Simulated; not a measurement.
Run report: Hf$_{4}$S$_{8}$Cl, geometry relaxation (part 1 of 3)

The run: geometry relaxation of Hf$_{4}$S$_{8}$Cl (slab, 13 atoms in the cell). Method and program: DFT PBE+D3(BJ), scalar-relativistic, plane waves, PAW, PAW set soft_1, spin-polarised.

The input holds or restrains some coordinates. Forces given for the steps count only the free coordinates.

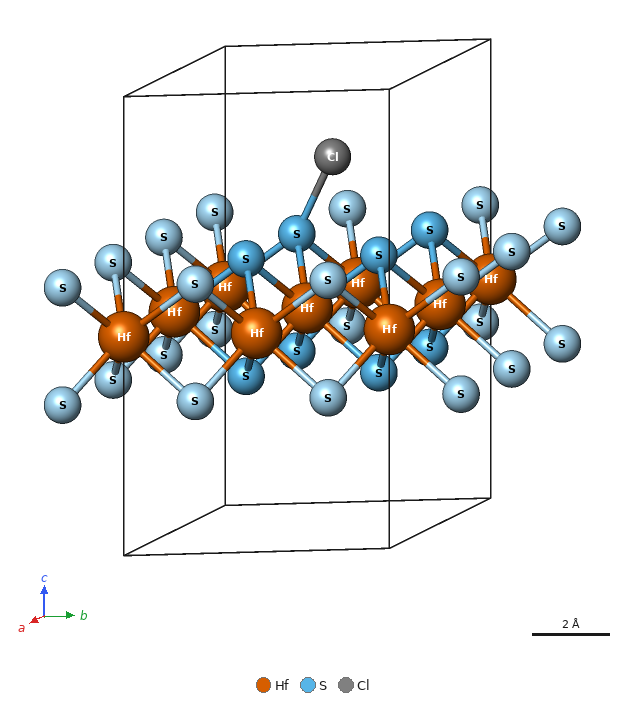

**Figure 1.** The starting structure (ball-and-stick view of the cell of the calculation, with the vacuum cut short, seen slightly off an axis; neighbours outside the cell are drawn fainter). An atom can appear more than once, as a periodic image. Near neighbours in the periodic cell (some may lie outside the picture): Hf has 6 S at 2.56 Å; S has 1 Cl at 2.37 Å and 3 Hf at 2.56 Å; S has 3 Hf at 2.56 Å; Cl has 1 S at 2.37 Å.

**Summary**

```csv
quantity,value
outcome,converged under the restraints of the input
electrons treated,159
free energy,−71203.4185 eV
"work function, top face",6.32 eV
"work function, bottom face",5.93 eV
Fermi energy,−0.811 eV
gap on the k-point mesh,0.03 eV
net moment of the cell,0.94 μB
integrated absolute moment,1.03 μB
final volume,796.83 Å³
work function (upper face),6.32 eV
"largest force (length of the vector) at the end, held atoms and coordinates included",0.943 eV/Å
hardware,"2 threads of AMD EPYC (Zen 5), 32 GiB of memory available, shared host"
wall time,3.1 min (CPU time 6.2 min)
peak memory,2.2 GiB
```

**Notes**

The program warns: the exchange-correlation potential is rough where the density is thin. Spin–orbit coupling is left out, which matters for Hf.

**Input file**
```yaml
crystal:
  lattice:
    - [7.0257871855, 0.0, 0.0]
    - [-3.5128935927, 6.0845101842, 0.0]
    - [0.0, 0.0, 18.6400026982]
  atoms:
    - { symbol: Hf, position: [0.0, 0.0, 0.2988197716] }
    - { symbol: Hf, position: [0.0, 0.5, 0.2988197716] }
    - { symbol: Hf, position: [0.5, 0.0, 0.2988197716] }
    - { symbol: Hf, position: [0.5, 0.5, 0.2988197716] }
    - { symbol: S, position: [0.1666666667, 0.3333333333, 0.3830472996] }
    - { symbol: S, position: [0.1666666667, 0.8333333333, 0.3830472996] }
    - { symbol: S, position: [0.6666666667, 0.3333333333, 0.3830472996] }
    - { symbol: S, position: [0.6666666667, 0.8333333333, 0.3830472996] }
    - { symbol: S, position: [0.1666666667, 0.3333333333, 0.2145922436] }
    - { symbol: S, position: [0.1666666667, 0.8333333333, 0.2145922436] }
    - { symbol: S, position: [0.6666666667, 0.3333333333, 0.2145922436] }
    - { symbol: S, position: [0.6666666667, 0.8333333333, 0.2145922436] }
    - { symbol: Cl, position: [0.25, 0.5, 0.4979476454], spin: 1.0 }
basis:
  ecutwfc: 420
kpoints:
  mp_grid: { grid: [6, 6, 1] }
hamiltonian:
  xc: pbe
  pseudopotentials: { kind: paw, paw: { folder: soft_1 } }
  dispersion: d3bj
scf:
  occupations: { method: gaussian, width: 0.05 }
output:
  forces: true
  eigenvalues: true
  populations: true
  write_density: true
  write_potential: true
  elf: true
  volumetric_format: npy
magnetization:
  spin_polarized: true
relax:
  adjacent_minimum: "off"
  f_tol: 0.025
  max_steps: 16
  constraints:
    - { sites: [0, 1, 2, 3, 4, 5, 6, 7, 8, 9, 10, 11] }
    - { sites: [12], fix: xy }
efield:
  axis: 3
  dipole_correction: true
  ramp_width: 0.04
```

Run as:
```bash
dft run input.yaml --threads 2 --pin off --max-ram 6144MiB --backend cpu --events-out ev --progress --plain --runs-dir out
```

**Log**
```
Engine: dft, x86_64-unknown-linux-gnu
Pseudopotentials: kind: paw
Pseudopotential: Hf, paw, valence charge 26, recommended cutoff 420 eV (normal), [file]
Pseudopotential: S, paw, valence charge 6, recommended cutoff 420 eV (normal), [file]
Pseudopotential: Cl, paw, valence charge 7, recommended cutoff 420 eV (normal), [file]
Functional definition: PBE
  parameter kappa = 0.804
  parameter beta = 0.06672455060314922
  exchange = pbe_x(kappa = kappa, mu = beta*pi^2/3)
  correlation = pbe_c(beta = beta)
Crystal: 13 atoms, lattice volume = 796.832 Å³
Basis set: ecut = 420 eV, 15537 PW (Γ), exchange–correlation on 96×96×250 points (8 copies of the dense FFT grid, shifted against one another)
Bands: 96, of which v1, the nominal top of the filled ones, is band 80 counted from 1 (79 counted from 0)
Symmetry: 2 space group operations
k-points: 13 of 36 (time reversal used)
Non-local potential: Hf, projectors of the file, l = 0: 3, l = 1: 2, l = 2: 2, l = 3: 3
Non-local potential: S, projectors of the file, l = 0: 2, l = 1: 2, l = 2: 1
Non-local potential: Cl, projectors of the file, l = 0: 2, l = 1: 2, l = 2: 1
PAW form: soft (Blöchl's): semilocal exchange-correlation on the pseudo side does not see the compensation charge
PAW one-centre angular grid: Hf, 590 points (default); XC on 64 Gauss nodes
PAW one-centre angular grid: S, 110 points (default); XC on 64 Gauss nodes
PAW one-centre angular grid: Cl, 110 points (default); XC on 64 Gauss nodes
Initial density: superposition of atomic densities (neutral atoms: chi_scale 0, normalization atom)
Starting moments: Σ|m| = 1 μB on 1 of 13 sites
Initial wavefunctions: pseudopotential atomic-orbital guess
Functional: x = pbe(κ = 0.804, μ = 0.2195149727645171), c = pbe(β = 0.06672455060314922)
SCF iter   1: F=—  HF=-71206.491306 eV  |F-HF|=—  |Δ(HF+E_count)|=         —  Δρ=1.67e-2 (↑1.55e-2 ↓1.67e-2)  dr2=1.31e1  dr2_m=1.14e-1  M=1.000 μB ∫|m|=1.027 μB  β_m=1.00  ethr=3.10e-3  p=0.000 e·Å  D=6.47e-7 V/Å  ΔV_dip=-0.00 eV  dr2_dipole=1.15e-2  V_vac-E_F(+/−)=6.58/6.58 eV  ⟨swp⟩=8.0  Hψ=11351  notcnv=0  defer=25
Mixer restart at iter 1: flushing history
efield: sawtooth ramp at fractional position 0.8363 (placed from the atoms, in the widest stretch of the axis that holds none; the zero of the levels goes with the place), width 0.0400; the density the first Hamiltonian is built on has a dipole p = 0.000 e·Å; the dipole correction subtracts the counter field D = 6.47e-7 V/Å, which shifts the + side's vacuum level by -0.00 eV against the − side's; the planar-averaged density in the ramp window peaks in size at 3.7e-6 e/Å³
preconditioner: auto → Resta (q_TF=auto, 2.086 Å⁻¹)  ε∞=2.7  [insulator: Δε(μ)=0.273 eV  Ē_g=11.254 eV  σ=0.050 eV  W_gap=1.00  n_scr=126 (ndim 8)  ℏωp=14.8 eV  f_vac=0.620  D(μ)=0.00/eV (n_scr^D=0)  ε∞_Penn≈2.7  vacuum switching on, ρ_ref=9.2e-3 e/Å³]
spin=Collinear: Resta preconditioning applied to the charge; magnetization (m = ρ↑ − ρ↓) channel mixes plain (no charge-response kernel on spin).
SCF iter   2: F=—  HF=-71204.032487 eV  |F-HF|=—  |Δ(HF+E_count)|=    2.46e0  Δρ=8.95e-3 (↑8.78e-3 ↓8.95e-3)  dr2=3.10e0  dr2_m=3.22e-3  M=1.000 μB ∫|m|=1.058 μB  β_m=1.00  ethr=3.10e-3  p=-0.051 e·Å  D=-1.17e-2 V/Å  ΔV_dip=0.22 eV  dr2_dipole=1.74e-3  V_vac-E_F(+/−)=6.82/6.60 eV  ⟨swp⟩=3.0  Hψ=4411  notcnv=0  defer=312  κ⁻¹=1.0e0(r=1)
density mixer auto → broyden: gapped, with many states about μ (density of states about μ 0.45 of a free-electron gas's, 126 screened modes)
SCF iter   3: F=—  HF=-71203.425284 eV  |F-HF|=—  |Δ(HF+E_count)|=   6.07e-1  Δρ=4.65e-3 (↑4.65e-3 ↓4.59e-3)  dr2=6.22e-1  dr2_m=3.70e-4  M=0.999 μB ∫|m|=1.085 μB  β_m=1.00  ethr=1.95e-3  p=-0.086 e·Å  D=-1.96e-2 V/Å  ΔV_dip=0.37 eV  dr2_dipole=3.10e-3  V_vac-E_F(+/−)=6.77/6.40 eV  ⟨swp⟩=2.0  Hψ=3995  notcnv=0  defer=312  κ⁻¹=4.6e-2(r=2)
SCF iter   4: F=—  HF=-71203.392246 eV  |F-HF|=—  |Δ(HF+E_count)|=   3.30e-2  Δρ=1.86e-3 (↑1.82e-3 ↓1.86e-3)  dr2=7.57e-2  dr2_m=1.48e-4  M=0.999 μB ∫|m|=1.086 μB  β_m=1.00  ethr=3.91e-4  p=-0.142 e·Å  D=-3.22e-2 V/Å  ΔV_dip=0.60 eV  dr2_dipole=2.39e-6  V_vac-E_F(+/−)=6.69/6.09 eV  ⟨swp⟩=2.3  Hψ=4204  notcnv=0  defer=300  κ⁻¹=4.1e-3(r=3)
SCF iter   5: F=—  HF=-71203.402780 eV  |F-HF|=—  |Δ(HF+E_count)|=         —  Δρ=1.12e-3 (↑1.12e-3 ↓1.12e-3)  dr2=2.61e-2  dr2_m=1.02e-4  M=0.996 μB ∫|m|=1.084 μB  β_m=1.00  ethr=4.76e-5  p=-0.149 e·Å  D=-3.38e-2 V/Å  ΔV_dip=0.63 eV  dr2_dipole=1.96e-4  V_vac-E_F(+/−)=6.70/6.07 eV  ⟨swp⟩=2.2  Hψ=4050  notcnv=0  defer=300  κ⁻¹=4.1e-3(r=3)
SCF iter   6: F=—  HF=-71203.402009 eV  |F-HF|=—  |Δ(HF+E_count)|=   7.71e-4  Δρ=6.31e-4 (↑6.31e-4 ↓6.19e-4)  dr2=8.68e-3  dr2_m=1.11e-5  M=0.996 μB ∫|m|=1.084 μB  β_m=1.00  ethr=1.64e-5  p=-0.157 e·Å  D=-3.57e-2 V/Å  ΔV_dip=0.67 eV  dr2_dipole=1.33e-5  V_vac-E_F(+/−)=6.71/6.04 eV  ⟨swp⟩=1.2  Hψ=2592  notcnv=0  defer=300  κ⁻¹=5.2e-4(r=4)
SCF iter   7: F=—  HF=-71203.403027 eV  |F-HF|=—  |Δ(HF+E_count)|=   1.02e-3  Δρ=1.70e-4 (↑1.52e-4 ↓1.70e-4)  dr2=8.35e-4  dr2_m=1.84e-5  M=0.997 μB ∫|m|=1.086 μB  β_m=1.00  ethr=5.46e-6  p=-0.163 e·Å  D=-3.70e-2 V/Å  ΔV_dip=0.69 eV  dr2_dipole=3.58e-6  V_vac-E_F(+/−)=6.71/6.02 eV  ⟨swp⟩=2.0  Hψ=3812  notcnv=0  defer=300  κ⁻¹=2.6e-5(r=5)
SCF iter   8: F=—  HF=-71203.403611 eV  |F-HF|=—  |Δ(HF+E_count)|=   5.83e-4  Δρ=8.26e-5 (↑8.26e-5 ↓8.06e-5)  dr2=2.08e-4  dr2_m=2.18e-6  M=0.998 μB ∫|m|=1.086 μB  β_m=1.00  ethr=5.25e-7  p=-0.161 e·Å  D=-3.65e-2 V/Å  ΔV_dip=0.68 eV  dr2_dipole=1.10e-6  V_vac-E_F(+/−)=6.69/6.01 eV  ⟨swp⟩=2.0  Hψ=4147  notcnv=0  defer=300  κ⁻¹=7.0e-6(r=6)
SCF iter   9: F=—  HF=-71203.404148 eV  |F-HF|=—  |Δ(HF+E_count)|=   5.37e-4  Δρ=4.92e-5 (↑4.07e-5 ↓4.92e-5)  dr2=6.95e-5  dr2_m=2.14e-6  M=0.997 μB ∫|m|=1.085 μB  β_m=1.00  ethr=1.31e-7  p=-0.161 e·Å  D=-3.65e-2 V/Å  ΔV_dip=0.68 eV  dr2_dipole=2.70e-7  V_vac-E_F(+/−)=6.68/6.00 eV  ⟨swp⟩=2.2  Hψ=4385  notcnv=0  defer=300  κ⁻¹=1.6e-6(r=7)
SCF iter  10: F=—  HF=-71203.404243 eV  |F-HF|=—  |Δ(HF+E_count)|=   9.50e-5  Δρ=2.52e-5 (↑2.52e-5 ↓2.47e-5)  dr2=1.40e-5  dr2_m=3.44e-8  M=0.997 μB ∫|m|=1.085 μB  β_m=1.00  ethr=4.37e-8  p=-0.161 e·Å  D=-3.66e-2 V/Å  ΔV_dip=0.68 eV  dr2_dipole=1.50e-7  V_vac-E_F(+/−)=6.68/6.00 eV  ⟨swp⟩=2.0  Hψ=4148  notcnv=0  defer=300  κ⁻¹=6.1e-7(r=8)
SCF iter  11: F=-71203.404267 eV  HF=-71203.404268 eV  |F-HF|=4.85e-7  |Δ(HF+E_count)|=   2.48e-5  Δρ=1.16e-5 (↑1.16e-5 ↓1.10e-5)  dr2=4.27e-6  dr2_m=3.88e-8  M=0.997 μB ∫|m|=1.085 μB  ethr=8.80e-9  p=-0.162 e·Å  D=-3.67e-2 V/Å  ΔV_dip=0.68 eV  dr2_dipole=5.19e-9  V_vac-E_F(+/−)=6.68/5.99 eV  ⟨swp⟩=22.0  Hψ=28813  notcnv=0
SCF 1 converged in 11 iterations: F = -71203.404267 eV  dr2 = 4.27e-6
  greatest PAW one-centre occupation: 0.999 electrons in one spin orbital (limit 2), on the Hf atom at site 3 (counted from 0), in its partial waves of l = 0
relax step   1: F+E_penalty+E_count = -71203.40426745 eV  Δ(F+E_penalty+E_count) = +0.000e0 eV  max|allowed force component| = 2.529e-1 eV/Å  Δτ_max = 0.0000 Å  (11 SCF iters, dr2 threshold 1.56e-5 eV, accepted)
Initial density: handed on by an earlier stage of this run
Starting moments: Σ|m| = 1 μB on 1 of 13 sites; this step starts from the density that it was given
Initial wavefunctions: those handed on with the density
iter 1 solved again at ethr=4.85e-6 eV; its pass at ethr=3.10e-3 eV (dr2=7.71e-3 eV) is discarded
SCF iter   1: F=—  HF=-71203.411696 eV  |F-HF|=—  |Δ(HF+E_count)|=         —  Δρ=4.87e-4 (↑4.33e-4 ↓4.87e-4)  dr2=7.63e-3  dr2_m=6.99e-4  M=0.988 μB ∫|m|=1.074 μB  β_m=1.00  ethr=4.85e-6  p=-0.162 e·Å  D=-3.67e-2 V/Å  ΔV_dip=0.68 eV  dr2_dipole=1.57e-3  V_vac-E_F(+/−)=6.65/5.96 eV  ⟨swp⟩=2.1  Hψ=7560  notcnv=0  defer=173
efield: sawtooth ramp at fractional position 0.8363 (handed on by an earlier solve), width 0.0400; the density the first Hamiltonian is built on has a dipole p = -0.162 e·Å; the dipole correction subtracts the counter field D = -3.67e-2 V/Å, which shifts the + side's vacuum level by +0.68 eV against the − side's; the planar-averaged density in the ramp window peaks in size at 4.1e-6 e/Å³
preconditioner: auto → Resta (q_TF=auto, 2.086 Å⁻¹)  ε∞=2.7  [insulator: Δε(μ)=0.099 eV  Ē_g=11.389 eV  σ=0.050 eV  W_gap=0.81  n_scr=126 (ndim 8)  ℏωp=14.8 eV  f_vac=0.629  D(μ)=0.73/eV (n_scr^D=2)  ε∞_Penn≈2.7  vacuum switching on, ρ_ref=9.4e-3 e/Å³]
spin=Collinear: Resta preconditioning applied to the charge; magnetization (m = ρ↑ − ρ↓) channel mixes plain (no charge-response kernel on spin).
SCF iter   2: F=—  HF=-71203.411143 eV  |F-HF|=—  |Δ(HF+E_count)|=   5.54e-4  Δρ=2.45e-4 (↑1.82e-4 ↓2.45e-4)  dr2=1.63e-3  dr2_m=2.04e-5  M=0.990 μB ∫|m|=1.077 μB  β_m=1.00  ethr=4.80e-6  p=-0.145 e·Å  D=-3.30e-2 V/Å  ΔV_dip=0.61 eV  dr2_dipole=3.22e-5  V_vac-E_F(+/−)=6.59/5.98 eV  ⟨swp⟩=2.0  Hψ=4148  notcnv=0  defer=183  κ⁻¹=1.0e0(r=1)
density mixer auto → broyden: gapped, with many states about μ (density of states about μ 0.53 of a free-electron gas's, 126 screened modes)
SCF iter   3: F=—  HF=-71203.410834 eV  |F-HF|=—  |Δ(HF+E_count)|=   3.09e-4  Δρ=1.44e-4 (↑1.24e-4 ↓1.44e-4)  dr2=3.62e-4  dr2_m=2.05e-6  M=0.991 μB ∫|m|=1.079 μB  β_m=1.00  ethr=1.02e-6  p=-0.146 e·Å  D=-3.32e-2 V/Å  ΔV_dip=0.62 eV  dr2_dipole=1.20e-5  V_vac-E_F(+/−)=6.59/5.97 eV  ⟨swp⟩=2.0  Hψ=2789  notcnv=0  defer=178  κ⁻¹=8.6e-2(r=2)
SCF iter   4: F=—  HF=-71203.410693 eV  |F-HF|=—  |Δ(HF+E_count)|=   1.41e-4  Δρ=8.08e-5 (↑8.08e-5 ↓6.97e-5)  dr2=1.03e-4  dr2_m=3.27e-6  M=0.993 μB ∫|m|=1.081 μB  β_m=1.00  ethr=2.28e-7  p=-0.144 e·Å  D=-3.27e-2 V/Å  ΔV_dip=0.61 eV  dr2_dipole=4.99e-6  V_vac-E_F(+/−)=6.59/5.98 eV  ⟨swp⟩=2.4  Hψ=4168  notcnv=0  defer=180  κ⁻¹=4.9e-3(r=3)
SCF iter   5: F=—  HF=-71203.410743 eV  |F-HF|=—  |Δ(HF+E_count)|=   5.03e-5  Δρ=3.54e-5 (↑3.06e-5 ↓3.54e-5)  dr2=1.77e-5  dr2_m=2.43e-7  M=0.993 μB ∫|m|=1.081 μB  β_m=1.00  ethr=6.45e-8  p=-0.145 e·Å  D=-3.30e-2 V/Å  ΔV_dip=0.62 eV  dr2_dipole=2.88e-8  V_vac-E_F(+/−)=6.59/5.98 eV  ⟨swp⟩=2.2  Hψ=4158  notcnv=0  defer=178  κ⁻¹=6.4e-4(r=4)
SCF iter   6: F=—  HF=-71203.410756 eV  |F-HF|=—  |Δ(HF+E_count)|=   1.30e-5  Δρ=9.31e-6 (↑9.31e-6 ↓8.94e-6)  dr2=1.78e-6  dr2_m=7.53e-8  M=0.993 μB ∫|m|=1.081 μB  β_m=1.00  ethr=1.11e-8  p=-0.146 e·Å  D=-3.32e-2 V/Å  ΔV_dip=0.62 eV  dr2_dipole=1.86e-9  V_vac-E_F(+/−)=6.59/5.98 eV  ⟨swp⟩=2.9  Hψ=4204  notcnv=0  defer=177  κ⁻¹=5.7e-5(r=5)
iter 7 did not close the SCF: its close was put off for a magnetic moment that had not settled (scf_convergence_deferred on its scf_iter line)
SCF iter   7: F=-71203.410756 eV  HF=-71203.410756 eV  |F-HF|=9.34e-9  |Δ(HF+E_count)|=   1.55e-7  Δρ=4.05e-6 (↑4.05e-6 ↓3.94e-6)  dr2=4.32e-7  dr2_m=1.66e-8  M=0.993 μB ∫|m|=1.081 μB  β_m=1.00  ethr=1.12e-9  p=-0.146 e·Å  D=-3.32e-2 V/Å  ΔV_dip=0.62 eV  dr2_dipole=1.86e-8  V_vac-E_F(+/−)=6.59/5.98 eV  ⟨swp⟩=16.6  Hψ=24770  notcnv=0  κ⁻¹=2.6e-5(r=6)
SCF iter   8: F=-71203.410756 eV  HF=-71203.410756 eV  |F-HF|=1.10e-8  |Δ(HF+E_count)|=   7.29e-8  Δρ=1.54e-6 (↑1.54e-6 ↓1.53e-6)  dr2=6.37e-8  dr2_m=5.26e-10  M=0.993 μB ∫|m|=1.081 μB  ethr=2.72e-10  p=-0.146 e·Å  D=-3.32e-2 V/Å  ΔV_dip=0.62 eV  dr2_dipole=3.66e-9  V_vac-E_F(+/−)=6.59/5.98 eV  ⟨swp⟩=8.9  Hψ=20650  notcnv=0
SCF 2 converged in 8 iterations: F = -71203.410756 eV  dr2 = 6.37e-8
relax step   2: F+E_penalty+E_count = -71203.41075603 eV  Δ(F+E_penalty+E_count) = -6.489e-3 eV  max|allowed force component| = 1.910e-1 eV/Å  Δτ_max = 0.0292 Å  (8 SCF iters, dr2 threshold 4.00e-6 eV, accepted)
```
